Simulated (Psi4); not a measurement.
# BHSClF (SMILES FB(S)Cl): r2SCAN50/6-31G(d,p) (density fitting, Cartesian functions)

What is the electrostatic solvation energy at fixed shape (ddPCM, benzene) of BHSClF at r2SCAN50/6-31G** (density fitting, Cartesian functions)? 

The calculation is run with Psi4 1.11.

4 further runs of the same task are left out: 3 that didn't finish, 1 set aside as unsound or not needed.

### 1 Starting point

BHSClF: 5 atoms, total charge 0, spin state singlet. SMILES: `FB(S)Cl`. The coordinates come from a PBE0-D4/def2-TZVP relaxation. This is one conformer, not always the lowest.

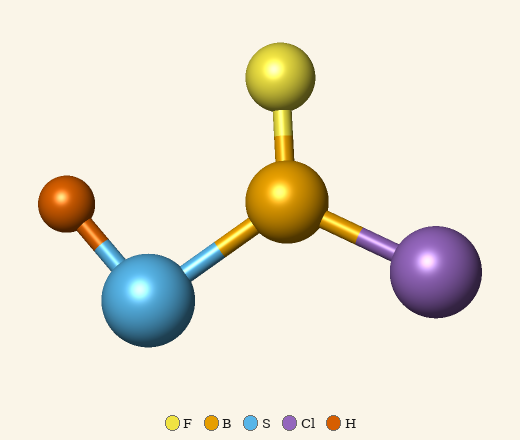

The structure, seen from a chosen angle (fluorine yellow, boron amber, sulfur blue, chlorine purple, hydrogen orange).

### 2 A single-point energy at r2SCAN50/6-31G(d,p) (density fitting, Cartesian functions)

File input.inp:

```
memory 1.6 GB

molecule {
  0 1
  F     -1.00155485    -2.20436552     1.35096521
  B     -0.80332258    -0.28534864    -0.22601124
  S      2.00235380     1.60815693    -0.39873221
  Cl    -3.35672052     0.42405454    -2.20153094
  H      3.25354147     0.31841885     1.39688555
  units au
  symmetry c1
  no_reorient
  no_com
}

set basis 6-31G**
set scf_type df

energy('r2scan50')
print_variables()
```

Command:

```
$ psi4 input.inp input.out -n 1
```

input.out:

```text
[...]
  Running in c1 symmetry.
[...]
  Nuclear repulsion =  184.437112368084115
[...]
  Multiplicity = 1
[...]
  Nalpha       = 24
  Nbeta        = 24
[...]
    Number of basis functions: 73
[...]
   @DF-RKS iter   1:  -983.58086249970074   -2.55831e-01   4.39642e-03 ADIIS/DIIS
[...]
   @DF-RKS iter   8:  -983.62675091571498   -1.54353e-08   4.21588e-07 DIIS
[...]
    Orbital Energies [Eh]
    ---------------------
    Doubly Occupied:
       1A   -103.029089     2A    -90.274086     3A    -25.446437
       4A     -9.985930     5A     -8.439769     6A     -7.599136
       7A     -7.594974     8A     -7.594085     9A     -7.264091
      10A     -6.261463    11A     -6.258547    12A     -6.255979
      13A     -1.432891    14A     -0.987990    15A     -0.885786
      16A     -0.682802    17A     -0.600282    18A     -0.589092
      19A     -0.577459    20A     -0.485692    21A     -0.432235
      22A     -0.429791    23A     -0.408418    24A     -0.357302
[...]
  @DF-RKS Final Energy:  -983.62675091571498
   => Energetics <=
    Nuclear Repulsion Energy =            184.4371123680841151
    One-Electron Energy =               -1725.5819022920591124
    Two-Electron Energy =                 592.8099807632039528
    DFT Exchange-Correlation Energy =     -35.2919417549439629
    Empirical Dispersion Energy =           0.0000000000000000
    VV10 Nonlocal Energy =                  0.0000000000000000
    Total Energy =                       -983.6267509157149789
[...]
 Multipole Moments:
 ------------------------------------------------------------------------------------
     Multipole            Electronic (a.u.)      Nuclear  (a.u.)        Total (a.u.)
 ------------------------------------------------------------------------------------
 L = 1.  Multiply by 2.5417464519 to convert [e a0] to [Debye]
 Dipole X            :         35.2671367          -34.8036531            0.4634836
 Dipole Y            :        -12.0857556           11.9918240           -0.0939316
 Dipole Z            :         31.7086074          -31.3802251            0.3283823
 Magnitude           :                                                    0.5757387
[...]
```

It took 7.8 s on 1 thread of Intel Xeon Platinum 8259CL at 2.50GHz (Skylake/Cascade Lake), shared host; peak memory 0.69 GiB.

### 3 A single-point energy at r2SCAN50/6-31G(d,p) (density fitting, Cartesian functions, ddPCM benzene)

File bclfhs.json:

```json
{
  "schema_name": "qcschema_input",
  "schema_version": 1,
  "molecule": {
    "schema_name": "qcschema_molecule",
    "schema_version": 2,
    "symbols": ["F", "B", "S", "Cl", "H"],
    "geometry": [-1.00155485, -2.20436552, 1.35096521, -0.80332258, -0.28534864, -0.22601124, 2.0023538, 1.60815693, -0.39873221, -3.35672052, 0.42405454, -2.20153094, 3.25354147, 0.31841885, 1.39688555],
    "molecular_charge": 0,
    "molecular_multiplicity": 1,
    "fix_symmetry": "c1",
    "fix_com": true,
    "fix_orientation": true
  },
  "driver": "energy",
  "model": {
    "method": "r2scan50",
    "basis": "6-31G**"
  },
  "keywords": {
    "scf_type": "df",
    "ddx": true,
    "ddx_model": "pcm",
    "ddx_solvent": "benzene",
    "ddx_radii_set": "uff"
  }
}
```

Command:

```
$ psi4 --qcschema bclfhs.json -n 1 --memory 1600MB
```

stdout:

```text
[...]
  Running in c1 symmetry.
[...]
  Nuclear repulsion =  184.437112368084115
[...]
  Multiplicity = 1
[...]
  Nalpha       = 24
  Nbeta        = 24
[...]
    Number of basis functions: 73
[...]
   @DF-RKS iter   1:  -983.58329839476505   -2.58256e-01   4.36563e-03 ADIIS/DIIS
[...]
   @DF-RKS iter   8:  -983.62809724566148   -1.10629e-08   3.96077e-07 DIIS
[...]
    Orbital Energies [Eh]
    ---------------------
    Doubly Occupied:
       1A   -103.030143     2A    -90.271930     3A    -25.446240
       4A     -9.987022     5A     -8.437688     6A     -7.600215
       7A     -7.596066     8A     -7.595205     9A     -7.263841
      10A     -6.259326    11A     -6.256504    12A     -6.253964
      13A     -1.432711    14A     -0.988990    15A     -0.883691
      16A     -0.682855    17A     -0.600310    18A     -0.588800
      19A     -0.576162    20A     -0.484780    21A     -0.433211
      22A     -0.428925    23A     -0.409529    24A     -0.356174
[...]
  @DF-RKS Final Energy:  -983.62809724566148
   => Energetics <=
    Nuclear Repulsion Energy =            184.4371123680841151
    One-Electron Energy =               -1725.5902331599900208
    Two-Electron Energy =                 592.8185322367287426
    DFT Exchange-Correlation Energy =     -35.2920944094801001
    Empirical Dispersion Energy =           0.0000000000000000
    VV10 Nonlocal Energy =                  0.0000000000000000
    DD Solvation Energy =                 -0.0014142810043085
    Total Energy =                       -983.6280972456614791
[...]
 Multipole Moments:
 ------------------------------------------------------------------------------------
     Multipole            Electronic (a.u.)      Nuclear  (a.u.)        Total (a.u.)
 ------------------------------------------------------------------------------------
 L = 1.  Multiply by 2.5417464519 to convert [e a0] to [Debye]
 Dipole X            :         35.3122943          -34.8036531            0.5086412
 Dipole Y            :        -12.1035977           11.9918240           -0.1117737
 Dipole Z            :         31.7478635          -31.3802251            0.3676384
 Magnitude           :                                                    0.6374694
[...]
```

The result, in JSON:

```text
{
 "driver": "energy",
 "model": {
  "method": "r2scan50",
  "basis": "6-31G**"
 },
 "success": true,
 "return_result": -983.6280972456615,
 "properties": {
  "calcinfo_nbasis": 73,
  "calcinfo_nmo": 73,
  "calcinfo_nalpha": 24,
  "calcinfo_nbeta": 24,
  "calcinfo_natom": 5,
  "nuclear_repulsion_energy": 184.43711236808412,
  "return_energy": -983.6280972456615,
  "scf_one_electron_energy": -1725.59023315999,
  "scf_two_electron_energy": 592.8185322367287,
  "scf_xc_energy": -35.2920944094801,
  "scf_dipole_moment": [0.5086411775422164, -0.11177369803041692, 0.3676384466091136],
  "scf_total_energy": -983.6280972456615,
  "scf_iterations": 8
 }
}
```

Run time: 14 s. Hardware: 1 thread of Intel Xeon Platinum 8259CL at 2.50GHz (Skylake/Cascade Lake), shared host; peak memory 0.7 GiB.

### 4 Results

Level: r2SCAN50/6-31G** (density fitting, Cartesian functions).

| quantity | value |
| --- | --- |
| gas phase: total energy | -983.62675 Eh |
| gas phase: dipole moment | 1.46 D |
| gas phase: HOMO energy | -9.72 eV |
| gas phase: LUMO energy | 0.58 eV |
| gas phase: HOMO–LUMO gap | 10.30 eV |
| ddPCM, benzene: total energy | -983.62810 Eh |
| ddPCM, benzene: dipole moment | 1.62 D |
| ddPCM, benzene: HOMO energy | -9.69 eV |
| ddPCM, benzene: LUMO energy | 0.61 eV |
| ddPCM, benzene: HOMO–LUMO gap | 10.30 eV |
| ddPCM, benzene: solvent term in the energy | -3.7 kJ/mol |
| energy change from gas to solvent at fixed shape | -0.037 eV |

**Reading.** The solvent model (ddPCM, benzene) lowers the energy by 0.04 eV (−3.5 kJ/mol) at the same shape. It holds the electrostatic part alone, without cavity or dispersion terms.
